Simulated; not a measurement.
# An O vacancy in antifluorite Li2O, 95 atoms, charge +2

Wanted: path and barrier of the jump (PBEsol and HSE06).

Method: density functional theory, PAW datasets, plane waves.

## 1. The starting cell

95 atoms (64 Li, 31 O); a = 9.160 Å, b = 9.160 Å, c = 9.160 Å, α = 90.00°, β = 90.00°, γ = 90.00°. All atoms were shaken off their sites by about 0.02 Å along each axis. Defect site 1: (0.500, 0.500, 0.500).

The runs, in order: (2) PBEsol relaxation at the single k point (¼, ¼, ¼), on 1 × NVIDIA GB200 with 8 threads of Arm Neoverse-V2; (3) HSE06 single point at the single k point (¼, ¼, ¼), on 1 × NVIDIA GB200 with 8 threads of Arm Neoverse-V2; (4) PBEsol band at the single k point (¼, ¼, ¼), on 1 × NVIDIA GB200 with 8 threads of Arm Neoverse-V2; (5) HSE06 single point at the single k point (¼, ¼, ¼), on 1 × NVIDIA GB200 with 8 threads of Arm Neoverse-V2.

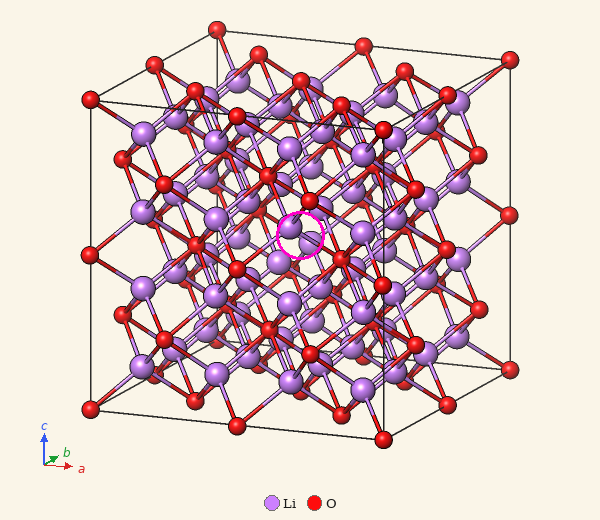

Start, viewed slightly off an axis; lithium purple, oxygen red. Rings mark the defect. Atoms on faces are repeated.

## 2. PBEsol relaxation in the fixed cell

Contents of in.yaml:

```yaml
crystal:
  lattice:
    - [9.159774, 0.000000, 0.000000]
    - [0.000000, 9.159774, 0.000000]
    - [0.000000, 0.000000, 9.159774]
  atoms:
    - { symbol: Li, position: [0.377177, 0.124422, 0.123547] }
    - { symbol: Li, position: [0.374903, 0.124121, 0.624548] }
    - { symbol: Li, position: [0.377933, 0.629441, 0.124321] }
    - { symbol: Li, position: [0.375329, 0.629147, 0.622739] }
    - { symbol: Li, position: [0.873640, 0.128582, 0.120671] }
    - { symbol: Li, position: [0.874712, 0.124806, 0.627954] }
    - { symbol: Li, position: [0.873214, 0.625555, 0.125375] }
    - { symbol: Li, position: [0.873249, 0.629461, 0.623351] }
    - { symbol: Li, position: [0.123858, 0.376120, 0.123203] }
    - { symbol: Li, position: [0.125767, 0.377184, 0.625201] }
    - { symbol: Li, position: [0.124347, 0.877673, 0.123940] }
    - { symbol: Li, position: [0.124656, 0.869255, 0.621992] }
    - { symbol: Li, position: [0.621820, 0.374759, 0.123602] }
    - { symbol: Li, position: [0.623785, 0.375464, 0.627017] }
    - { symbol: Li, position: [0.624080, 0.875058, 0.121794] }
    - { symbol: Li, position: [0.624553, 0.872874, 0.623372] }
    - { symbol: Li, position: [0.125300, 0.124120, 0.376444] }
    - { symbol: Li, position: [0.125944, 0.126738, 0.874426] }
    - { symbol: Li, position: [0.125733, 0.624899, 0.371741] }
    - { symbol: Li, position: [0.128211, 0.619686, 0.877108] }
    - { symbol: Li, position: [0.622977, 0.128748, 0.374681] }
    - { symbol: Li, position: [0.624088, 0.126423, 0.875077] }
    - { symbol: Li, position: [0.628433, 0.622105, 0.376319] }
    - { symbol: Li, position: [0.622081, 0.623059, 0.878021] }
    - { symbol: Li, position: [0.121252, 0.124946, 0.123341] }
    - { symbol: Li, position: [0.124673, 0.124427, 0.623116] }
    - { symbol: Li, position: [0.122805, 0.627169, 0.128361] }
    - { symbol: Li, position: [0.125221, 0.625586, 0.624715] }
    - { symbol: Li, position: [0.628593, 0.127067, 0.123586] }
    - { symbol: Li, position: [0.625506, 0.124728, 0.623848] }
    - { symbol: Li, position: [0.623689, 0.623839, 0.123896] }
    - { symbol: Li, position: [0.626434, 0.624515, 0.626258] }
    - { symbol: Li, position: [0.374545, 0.375550, 0.373498] }
    - { symbol: Li, position: [0.372355, 0.373916, 0.872984] }
    - { symbol: Li, position: [0.373271, 0.877178, 0.376413] }
    - { symbol: Li, position: [0.374901, 0.872328, 0.874989] }
    - { symbol: Li, position: [0.871467, 0.374207, 0.375245] }
    - { symbol: Li, position: [0.874090, 0.376329, 0.874468] }
    - { symbol: Li, position: [0.876275, 0.877595, 0.373684] }
    - { symbol: Li, position: [0.873998, 0.875788, 0.879423] }
    - { symbol: Li, position: [0.375005, 0.374956, 0.125090] }
    - { symbol: Li, position: [0.374254, 0.375434, 0.625535] }
    - { symbol: Li, position: [0.378016, 0.875160, 0.127350] }
    - { symbol: Li, position: [0.374076, 0.874492, 0.624086] }
    - { symbol: Li, position: [0.875292, 0.375250, 0.124566] }
    - { symbol: Li, position: [0.877989, 0.370694, 0.621797] }
    - { symbol: Li, position: [0.871870, 0.874498, 0.125038] }
    - { symbol: Li, position: [0.875107, 0.877197, 0.624413] }
    - { symbol: Li, position: [0.372564, 0.124009, 0.376775] }
    - { symbol: Li, position: [0.374278, 0.123165, 0.873716] }
    - { symbol: Li, position: [0.372935, 0.623805, 0.372581] }
    - { symbol: Li, position: [0.374805, 0.627871, 0.875966] }
    - { symbol: Li, position: [0.875628, 0.127595, 0.372254] }
    - { symbol: Li, position: [0.874172, 0.128632, 0.879928] }
    - { symbol: Li, position: [0.875028, 0.623097, 0.372717] }
    - { symbol: Li, position: [0.873000, 0.625504, 0.872975] }
    - { symbol: Li, position: [0.127032, 0.371841, 0.376197] }
    - { symbol: Li, position: [0.128202, 0.372537, 0.873962] }
    - { symbol: Li, position: [0.124584, 0.874422, 0.373685] }
    - { symbol: Li, position: [0.123359, 0.876611, 0.876446] }
    - { symbol: Li, position: [0.621952, 0.373132, 0.374016] }
    - { symbol: Li, position: [0.627659, 0.376599, 0.875348] }
    - { symbol: Li, position: [0.624565, 0.875523, 0.377770] }
    - { symbol: Li, position: [0.628192, 0.874162, 0.878861] }
    - { symbol: O, position: [0.999185, 0.000949, 0.000811] }
    - { symbol: O, position: [0.996468, 0.000917, 0.498962] }
    - { symbol: O, position: [0.001751, 0.501263, 0.000098] }
    - { symbol: O, position: [0.999774, 0.498706, 0.502549] }
    - { symbol: O, position: [0.501108, 0.997461, 0.997251] }
    - { symbol: O, position: [0.500344, 0.998948, 0.503150] }
    - { symbol: O, position: [0.503307, 0.497150, 0.998058] }
    - { symbol: O, position: [0.249651, 0.248562, 0.997304] }
    - { symbol: O, position: [0.252577, 0.250466, 0.499825] }
    - { symbol: O, position: [0.249562, 0.750289, 0.001599] }
    - { symbol: O, position: [0.246934, 0.749842, 0.503136] }
    - { symbol: O, position: [0.748589, 0.248898, 0.999455] }
    - { symbol: O, position: [0.746827, 0.252313, 0.502862] }
    - { symbol: O, position: [0.749724, 0.746763, 0.997050] }
    - { symbol: O, position: [0.753051, 0.749884, 0.498652] }
    - { symbol: O, position: [0.250361, 0.002783, 0.250865] }
    - { symbol: O, position: [0.250329, 0.000480, 0.751637] }
    - { symbol: O, position: [0.250630, 0.501731, 0.251282] }
    - { symbol: O, position: [0.249962, 0.500626, 0.750709] }
    - { symbol: O, position: [0.749453, 0.000791, 0.252500] }
    - { symbol: O, position: [0.748693, 0.996062, 0.748375] }
    - { symbol: O, position: [0.749936, 0.498327, 0.245731] }
    - { symbol: O, position: [0.749900, 0.501921, 0.749637] }
    - { symbol: O, position: [0.001468, 0.250269, 0.250678] }
    - { symbol: O, position: [0.999688, 0.253671, 0.751952] }
    - { symbol: O, position: [0.001219, 0.752241, 0.252021] }
    - { symbol: O, position: [0.999062, 0.749883, 0.750071] }
    - { symbol: O, position: [0.501359, 0.251428, 0.250811] }
    - { symbol: O, position: [0.500470, 0.243298, 0.749028] }
    - { symbol: O, position: [0.502742, 0.751263, 0.252198] }
    - { symbol: O, position: [0.498444, 0.750030, 0.751137] }
  symmetry: { detect: false }
kpoints:
  mp_grid: { grid: [1, 1, 1], shift: [0.25, 0.25, 0.25] }
hamiltonian:
  xc: pbesol
total_charge: 2
scf:
  occupations: { method: fermi_dirac, width: 0.01 }
relax:
  f_tol: 0.03
  max_steps: 80
  escape_saddle: false
  adjacent_minimum: "off"
output:
  forces: true
  eigenvalues: true
  populations: true
  charged_corrections: { epsilon: 8.1 }
```

The run is started by

```
$ dft run in.yaml --threads 8 --pin off --max-ram 118750MiB --runs-dir r --events-out ev --progress --plain --backend cuda --devices 0, --max-vram 170GiB
```

What it wrote:

```text
Pseudopotentials: kind: paw
Functional definition: PBEsol
  exchange = pbesol_x
  correlation = pbesol_c
Crystal: 95 atoms, lattice volume = 768.518 Å³
Basis set: ecut = 420 eV, 15155 PW (Γ), exchange–correlation on 128×128×128 points (8 copies of the dense FFT grid, shifted against one another)
Bands: 283, of which v1, the nominal top of the filled ones, is band 188 counted from 1 (187 counted from 0)
Symmetry: 1 space group operations
k-points: 1
Non-local potential: Li, projectors of the file, l = 0: 3, l = 1: 2, l = 2: 1
Non-local potential: O, projectors of the file, l = 0: 2, l = 1: 2, l = 2: 1
PAW form: soft (Blöchl's): semilocal exchange-correlation on the pseudo side does not see the compensation charge
PAW frozen core: O, regenerated for the run's functional, and the local potential with it (the file was generated under x = pbe(κ = 0.804, μ = 0.2195149727645171), c = pbe(β = 0.06672455060314922))
PAW one-centre angular grid: Li, 110 points (default); XC on 64 Gauss nodes
PAW one-centre angular grid: O, 110 points (default); XC on 64 Gauss nodes
Initial density: superposition of atomic densities (neutral atoms scaled as one to the charged cell's electrons: chi_scale 0, normalization atom), corrected by the library's trained network
Initial wavefunctions: pseudopotential atomic-orbital guess
Functional: x = pbesol(κ = 0.804, μ = 0.12345679012345678), c = pbesol(β = 0.046)
SCF iter   1: F=—  HF=-30481.096430 eV  |F-HF|=—  |Δ(HF+E_count)|=         —  Δρ=1.13e-2  dr2=7.05e0  ethr=1.77e-3  ⟨swp⟩=5.0  Hψ=1118  notcnv=0  defer=57
preconditioner: auto → Resta (q_TF=auto, 2.422 Å⁻¹)  ε∞=3.0  [insulator: Δε(μ)=2.333 eV  Ē_g=15.064 eV  σ=0.010 eV  W_gap=1.00  n_scr=178 (ndim 8)  ℏωp=21.1 eV  f_vac=0.000  D(μ)=0.00/eV (n_scr^D=0)  ε∞_Penn≈3.0]
SCF iter   2: F=—  HF=-30479.304097 eV  |F-HF|=—  |Δ(HF+E_count)|=    1.79e0  Δρ=7.67e-3  dr2=2.29e0  ethr=1.77e-3  ⟨swp⟩=2.0  Hψ=330  notcnv=0  defer=82
SCF iter   3: F=—  HF=-30479.061311 eV  |F-HF|=—  |Δ(HF+E_count)|=   2.43e-1  Δρ=1.55e-2  dr2=8.98e0  ethr=6.10e-4  ⟨swp⟩=3.0  Hψ=386  notcnv=0  defer=91  recentre
SCF iter   4: F=—  HF=-30478.818672 eV  |F-HF|=—  |Δ(HF+E_count)|=   2.43e-1  Δρ=4.34e-3  dr2=5.81e-1  ethr=6.10e-4  ⟨swp⟩=3.0  Hψ=335  notcnv=0  defer=88
SCF iter   5: F=—  HF=-30478.738280 eV  |F-HF|=—  |Δ(HF+E_count)|=   8.04e-2  Δρ=2.49e-3  dr2=2.20e-1  ethr=1.55e-4  ⟨swp⟩=2.0  Hψ=201  notcnv=0  defer=88
SCF iter   6: F=—  HF=-30478.715411 eV  |F-HF|=—  |Δ(HF+E_count)|=   2.29e-2  Δρ=1.65e-3  dr2=7.78e-2  ethr=5.85e-5  ⟨swp⟩=2.0  Hψ=201  notcnv=0  defer=88
SCF iter   7: F=—  HF=-30478.711412 eV  |F-HF|=—  |Δ(HF+E_count)|=   4.00e-3  Δρ=1.20e-3  dr2=4.85e-2  ethr=2.07e-5  ⟨swp⟩=1.0  Hψ=195  notcnv=0  defer=88
SCF iter   8: F=—  HF=-30478.708994 eV  |F-HF|=—  |Δ(HF+E_count)|=   2.42e-3  Δρ=8.66e-4  dr2=2.34e-2  ethr=1.29e-5  ⟨swp⟩=2.0  Hψ=200  notcnv=0  defer=88
SCF iter   9: F=—  HF=-30478.706921 eV  |F-HF|=—  |Δ(HF+E_count)|=   2.07e-3  Δρ=1.67e-4  dr2=2.65e-4  ethr=6.23e-6  ⟨swp⟩=2.0  Hψ=202  notcnv=0  defer=88
SCF iter  10: F=—  HF=-30478.701532 eV  |F-HF|=—  |Δ(HF+E_count)|=   5.39e-3  Δρ=1.65e-4  dr2=8.70e-4  ethr=7.05e-8  ⟨swp⟩=2.0  Hψ=391  notcnv=0  defer=88
SCF iter  11: F=—  HF=-30478.701418 eV  |F-HF|=—  |Δ(HF+E_count)|=   1.13e-4  Δρ=1.98e-5  dr2=9.74e-6  ethr=7.05e-8  ⟨swp⟩=2.0  Hψ=291  notcnv=0  defer=88
SCF iter  12: F=-30478.701417 eV  HF=-30478.701417 eV  |F-HF|=1.71e-7  |Δ(HF+E_count)|=   1.19e-6  Δρ=3.53e-6  dr2=2.19e-7  ethr=2.59e-9  ⟨swp⟩=18.0  Hψ=1956  notcnv=0
SCF 1 converged in 12 iterations: F = -30478.701417 eV  dr2 = 2.19e-7
relax step   1: F+E_penalty+E_count = -30478.70141708 eV  Δ(F+E_penalty+E_count) = +0.000e0 eV  max|allowed force component| = 1.303e0 eV/Å  Δτ_max = 0.0000 Å  (12 SCF iters, dr2 threshold 2.25e-5 eV, accepted)
[... 10 lines left out ...]
relax step   2: F+E_penalty+E_count = -30480.90931933 eV  Δ(F+E_penalty+E_count) = -2.208e0 eV  max|allowed force component| = 8.841e-1 eV/Å  Δτ_max = 0.1648 Å  (6 SCF iters, dr2 threshold 1.00e-4 eV, accepted)
[... 4 lines left out ...]
relax step   3: F+E_penalty+E_count = -30481.74239772 eV  Δ(F+E_penalty+E_count) = -8.331e-1 eV  max|allowed force component| = 1.662e-1 eV/Å  Δτ_max = 0.1575 Å  (7 SCF iters, dr2 threshold 4.89e-5 eV, accepted)
[... 8 lines left out ...]
relax step   4: F+E_penalty+E_count = -30481.79640460 eV  Δ(F+E_penalty+E_count) = -5.401e-2 eV  max|allowed force component| = 3.721e-2 eV/Å  Δτ_max = 0.0233 Å  (6 SCF iters, dr2 threshold 1.73e-6 eV, accepted)
[... 8 lines left out ...]
relax step   5: F+E_penalty+E_count = -30481.80105552 eV  Δ(F+E_penalty+E_count) = -4.651e-3 eV  max|allowed force component| = 3.412e-3 eV/Å  Δτ_max = 0.0078 Å  (6 SCF iters, accepted)
SCF converged after 6 iterations
Free energy (F): -30481.801056 eV
Harris-Foulkes:  -30481.801056 eV  (|F-HF|=8.85e-9)
Internal energy: -30481.801056 eV  (E = F + TS)
E sigma→0 (E₀):  -30481.801056 eV
Fermi energy:    4.158950 eV
--- Per-component energies (eV) ---
  E_band       = -5448.450182
  E_kinetic    = 6924.670148
  E_local      = -18284.965215  (includes V_loc(G=0)·N_el)
  E_nonlocal   = -611.896129
  E_hartree    = 6115.039510
  E_xc         = -2991.428346
  E_vxc        = -3851.941540  (∫ρ·V_xc dr)
  E_paw        = -5979.288608  (= ΣΔE_a)
  E_vpaw       = -1854.472354  (= ΣTr[D̂ρ^β])
  E_aug_tail   = 0.078919  (compensation charges beyond the density's cutoff)
  E_ewald      = -15655.105259
  E_core_change = 1.093925  (= ΣΔE_core)
  E_smearing   = -0.000000  (= −TS)
  E_closure    = -0.000000  (closes the sum)
  E_deformation_potential = 35.291803  (in the stress; not in F)
  Σ components = -30481.801056   (vs F -30481.801056, Δ=0.00e0)
--- Forces (eV/Å), atoms counted from 1 ---
  atom   1  Li    -0.00198866    -0.00034012    -0.00039173
  atom   2  Li     0.00056911     0.00098812    -0.00034605
[... 1 atom left out ...]
  atom   4  Li     0.00092179    -0.00027791     0.00098932
[... 9 atoms left out ...]
  atom  14  Li     0.00011191     0.00066745     0.00047384
[... 8 atoms left out ...]
  atom  23  Li    -0.00054557     0.00073203    -0.00079726
[... 8 atoms left out ...]
  atom  32  Li    -0.00018645    -0.00067818     0.00036513
  atom  33  Li    -0.00043733     0.00018140    -0.00083411
[... 8 atoms left out ...]
  atom  42  Li    -0.00028358     0.00048405     0.00004109
[... 8 atoms left out ...]
  atom  51  Li    -0.00013607    -0.00007790    -0.00006435
[... 9 atoms left out ...]
  atom  61  Li     0.00042235     0.00030331     0.00050071
[... 10 atoms left out ...]
  atom  72  O     -0.00257274    -0.00221224    -0.00062326
[... 1 atom left out ...]
  atom  74  O     -0.00275615     0.00250413    -0.00025269
[... 1 atom left out ...]
  atom  76  O      0.00286489    -0.00236455     0.00030708
  atom  77  O     -0.00074339     0.00001169    -0.00061680
  atom  78  O      0.00253115     0.00339746    -0.00027792
[... 2 atoms left out ...]
  atom  81  O     -0.00307560    -0.00013473     0.00237598
[... 3 atoms left out ...]
  atom  85  O      0.00318225    -0.00040746     0.00246477
[... 3 atoms left out ...]
  atom  89  O      0.00049185    -0.00291326     0.00205744
[... 1 atom left out ...]
  atom  91  O     -0.00002013     0.00341157     0.00278053
[... 4 atoms left out ...]
  max |Σ_I F_I| component: 8.70e-6 eV/Å
--- Charged-cell corrections in eV (Makov–Payne, q = +2.000 e, ε = 8.100) ---
  F (periodic)     = -30481.801056  (uncorrected; the corrections below are reported, never added to it)
  E_corr1          = +1.101329  (monopole, q²α_M/2εL)
  F Makov-Payne    = -30480.699727  (F + E_corr1; no measured alignment; for a localised charge, not one spread in a band: unchecked)
--- Band table (eV) ---
  k-point 0: bands = [... 176 lower levels ..., "2.4474", "2.4608", "2.5189", "2.5190", "2.6321", "2.6553", "2.6554", "2.6951", "2.6951", "2.7117", "2.8508", "2.8508", "5.4602", "8.3905", "8.4468", "8.4468", "8.6263", "8.8886", "8.8887", "9.0358", "9.1912", "9.1913", "9.3634", "9.4628", ... 83 higher levels ...]
--- Relaxed structure (5 steps of the walk, 5 accepted, 0 SCFs on fresh bases) ---
  F+E_penalty+E_count = -30481.80105552 eV   max|allowed force component| = 3.412e-3 eV/Å
  atoms:
    - { symbol: Li, position: [0.37426856526650654, 0.12439710447909677, 0.12426403533571777] }
    - { symbol: Li, position: [0.3757379313855165, 0.12048728488839335, 0.6239977180212597] }
[... 1 atom left out ...]
    - { symbol: Li, position: [0.35605929753708704, 0.6438251138555938, 0.64367162517023] }
[... 9 atoms left out ...]
    - { symbol: Li, position: [0.6435945309980807, 0.35629960281632467, 0.6436891381413461] }
[... 8 atoms left out ...]
    - { symbol: Li, position: [0.6435993355373381, 0.6438042319518221, 0.35616475614856513] }
[... 8 atoms left out ...]
    - { symbol: Li, position: [0.6437592178883484, 0.6439853334016585, 0.6438424638216224] }
    - { symbol: Li, position: [0.35600238164212816, 0.35621545496147977, 0.35608812442767657] }
[... 8 atoms left out ...]
    - { symbol: Li, position: [0.3561193882688045, 0.35632617630291413, 0.6437629061686853] }
[... 8 atoms left out ...]
    - { symbol: Li, position: [0.35611878081873544, 0.6438859564457352, 0.35618486874040456] }
[... 9 atoms left out ...]
    - { symbol: Li, position: [0.6436718117888479, 0.35632812369299277, 0.35617747793488036] }
[... 15 atoms left out ...]
    - { symbol: O, position: [0.7470967778960648, 0.25286763470525897, 0.4999477688103274] }
[... 18 atoms left out; the next input holds them all, rounded ...]
--- Löwdin populations: 95 sites ---
  site symbol       q [e]
     0     Li      2.2804
     1     Li      2.2783
[... 1 atom left out ...]
     3     Li      2.2709
[... 9 atoms left out ...]
    13     Li      2.2709
[... 8 atoms left out ...]
    22     Li      2.2709
[... 8 atoms left out ...]
    31     Li      2.2709
    32     Li      2.2709
[... 8 atoms left out ...]
    41     Li      2.2709
[... 8 atoms left out ...]
    50     Li      2.2709
[... 9 atoms left out ...]
    60     Li      2.2709
[... 15 atoms left out ...]
    76      O      7.2602
[... 18 atoms left out ...]
  spilling = 0.013248 (of n_electrons = 376.000000)
```

It took 3.4 s on 1 × NVIDIA GB200 with 8 threads of Arm Neoverse-V2, shared host; peak host memory 1.8 GiB.

Step by step:

```csv
accepted step,energy change (eV),largest force component (eV/Å),SCF cycles
1,0.000,1.303,12
2,-2.208,0.884,6
3,-3.041,0.166,7
4,-3.095,0.037,6
5,-3.100,0.003,6
```

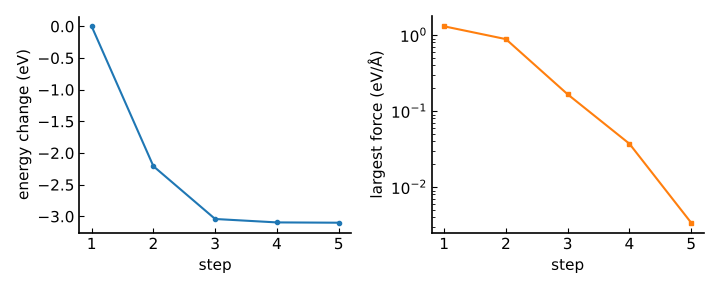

Energy and largest force component along the relaxation.

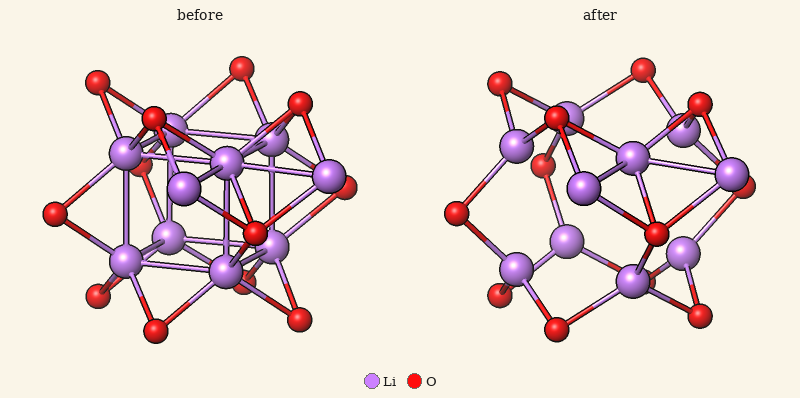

Close-up of the defect before (left) and after (right) the relaxation.

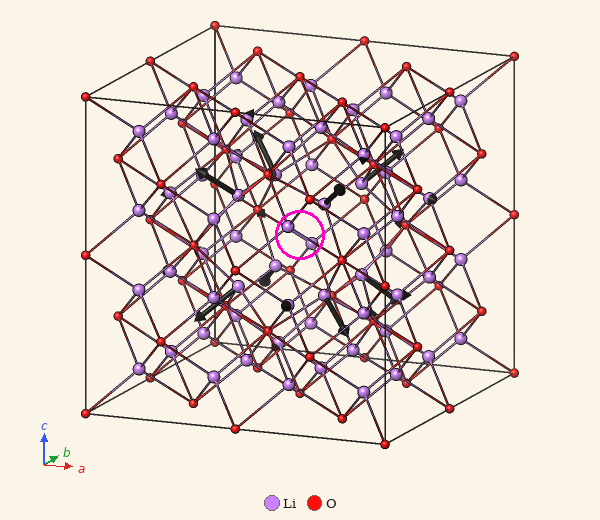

The relaxed cell; black arrows show the larger shifts of the atoms, drawn 6 times longer.

Distances from the vacant site:

```csv
atom,before (Å),after (Å),own shift (Å)
Li14,1.985,2.279,0.295
Li61,1.982,2.280,0.300
Li23,1.979,2.281,0.305
Li42,1.988,2.281,0.293
Li4,1.992,2.282,0.293
Li51,2.001,2.282,0.283
Li32,1.995,2.282,0.288
Li33,1.991,2.283,0.293
```

At the single k point (¼, ¼, ¼) the filled levels end at 2.851 eV and the empty ones begin at 5.460 eV, a spacing of 2.61 eV.

(Continued in part 2 of 2.)
